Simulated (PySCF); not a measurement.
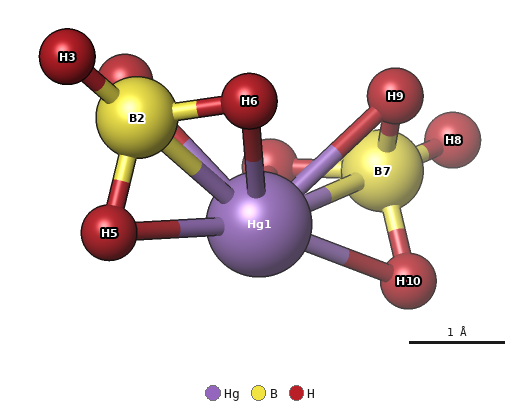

*The structure (ball-and-stick view, seen at a tilt; atoms are numbered from 1 in the order of the input). Sticks mark near contacts.*

Bond lengths as drawn: B–H 1.20 to 1.25 Å, B–Hg 2.10 Å and H–Hg 2.06 Å.

## Single-point calculation, with input and output: HgB2H8

System: HgB2H8 (Hg(BH4)2).
Method: RKS PBE0, Hg def2-SVP with ECP60, B def2-SVP, H def2-SVP; non-relativistic Hamiltonian with a scalar-relativistic core potential; density fitting (PySCF 2.14.0).

## Input
```python
mol = gto.M(atom='''
Hg     0.00000     0.00000     0.00000
B      1.91840     0.00000     0.85860
H      3.01380     0.00000     1.34870
H      1.19830    -0.83350     1.44950
H      2.00390    -0.30510    -0.35060
H      1.41420     1.13860     0.96710
B     -1.91840     0.00000     0.85860
H     -3.01380     0.00000     1.34870
H     -1.19830     0.83350     1.44950
H     -2.00390     0.30510    -0.35060
H     -1.41420    -1.13860     0.96710''',
    basis={'Hg': 'def2-SVP', 'B': 'def2-SVP', 'H': 'def2-SVP'},
    ecp={'Hg': 'def2-SVP'},
    charge=0, spin=0)
mf = dft.RKS(mol, xc='PBE0')
mf.grids.atom_grid = (50, 194)  # f atoms: at least (60, 302), unpruned
mf = mf.density_fit()  # Hg def2-universal-JKFIT, B def2-universal-JKFIT, H def2-universal-JKFIT
mf.conv_tol = 1e-08; mf.max_cycle = 55
mf.kernel(dm0)
```

The script is an equivalent of the set-up of the self-consistent field. The run itself was carried out by a driver, which started from the orbitals of the step before it where there was one and computed the further properties.

Launch command:
```bash
OMP_NUM_THREADS=2 python <driver script>
```

## What the program printed
```
init E= -210.599733977542
  HOMO = -0.254460618342577  LUMO = -0.155600935447342  gap/eV = 2.69011
cycle= 1 E= -207.418811950487  delta_E= 3.18  |g|= 0.929  |ddm|= 4.09
  HOMO = -0.283678607510182  LUMO = -0.0567410558045349  gap/eV = 6.17529
cycle= 2 E= -207.318834931646  delta_E=  0.1  |g|= 1.19  |ddm|= 3.12
  HOMO = -0.319053965259803  LUMO = -0.107728716168571  gap/eV = 5.75045
cycle= 3 E= -207.715338899657  delta_E= -0.397  |g|= 0.106  |ddm|= 1.42
  HOMO = -0.308070980053067  LUMO = -0.1011906741388  gap/eV = 5.62950
cycle= 4 E= -207.718368750298  delta_E= -0.00303  |g|= 0.0451  |ddm|= 0.203
  HOMO = -0.313111669462953  LUMO = -0.103318587392755  gap/eV = 5.70876
cycle= 5 E= -207.71877402865  delta_E= -0.000405  |g|= 0.0117  |ddm|= 0.0572
  HOMO = -0.31204440211911  LUMO = -0.102379230874041  gap/eV = 5.70528
cycle= 6 E= -207.71880852415  delta_E= -3.45e-05  |g|= 0.00143  |ddm|= 0.0148
  HOMO = -0.312044554911344  LUMO = -0.102247897018306  gap/eV = 5.70886
cycle= 7 E= -207.71880894154  delta_E= -4.17e-07  |g|= 0.000473  |ddm|= 0.00192
  HOMO = -0.312092971450995  LUMO = -0.102311343901167  gap/eV = 5.70845
cycle= 8 E= -207.718809004762  delta_E= -6.32e-08  |g|= 6.46e-05  |ddm|= 0.00069
  HOMO = -0.312087165754777  LUMO = -0.102308574099313  gap/eV = 5.70837
cycle= 9 E= -207.718809006308  delta_E= -1.55e-09  |g|= 1.04e-05  |ddm|= 0.000125
  HOMO = -0.312087117732323  LUMO = -0.102309511960713  gap/eV = 5.70834
Extra cycle  E= -207.718809006328  delta_E= -2.03e-11  |g|= 7.46e-06  |ddm|= 2.78e-05
converged SCF energy = -207.718809006328
```

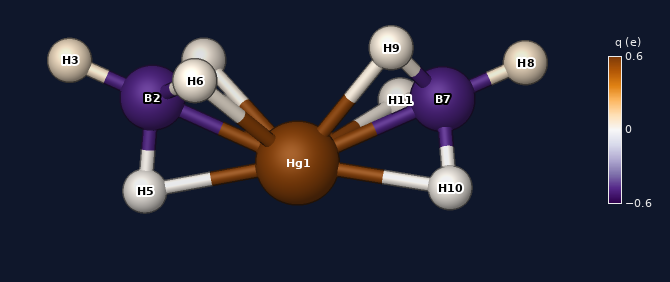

*Mulliken charges, as the colour of each atom (ball-and-stick view, seen on its broad side; atoms are numbered from 1 in the order of the input).*

By element: Hg +0.57, B −0.49 and H +0.03 to +0.09 e.

## Results in brief

```tsv
quantity	value
outcome	converged
total energy	−207.718809 hartree
HOMO	−8.49 eV
LUMO	−2.78 eV
dipole moment	2.33 D
hardware	2 threads of AMD EPYC (Zen 5), 16 GiB of memory available, shared host
wall time	1.3 s (CPU time 2.6 s)
peak memory	0.63 GiB
```
